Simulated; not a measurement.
# Layer-resolved density of states of Mg/Mo(100)

The density of states of Mg/Mo(100), projected onto the atoms of each layer (PBE, 6 × 6 k-points in the plane). Symbols along the top name the layers, the dashed line is the Fermi level. The brightest or darkest 1 % of values share one colour.

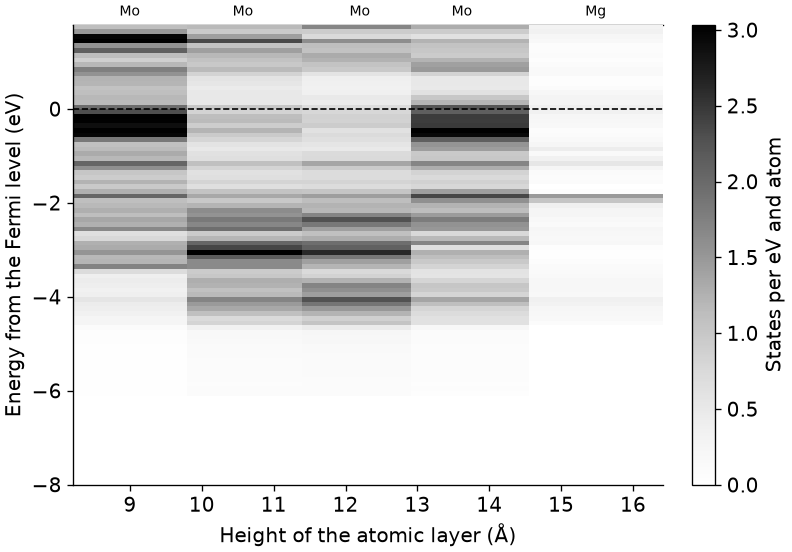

The filled Mg states in this window gather around −2.2 eV: 42 % of them lie within 0.75 eV of it. Within 1 eV of the Fermi level the Mo layer at 9.0 Å has the most states, 1.86 per eV and atom, and the Mg layer at 15.5 Å the fewest, 0.19. There is one Mg atom to 19.8 Å² of surface. Mg sits on the upper face alone, in hollows; whether it would rather sit elsewhere isn't told here. The lower face is bare. Only some of the empty bands were computed, so the map stops below the last of them and may lack states near its top.

Measured cost: 3.5 min on 4 threads of Arm Neoverse V1, shared host (relaxation of atoms and DOS, PBE, MgMo8, 18 atoms, k-mesh 6×6×1, cutoff 420 eV).
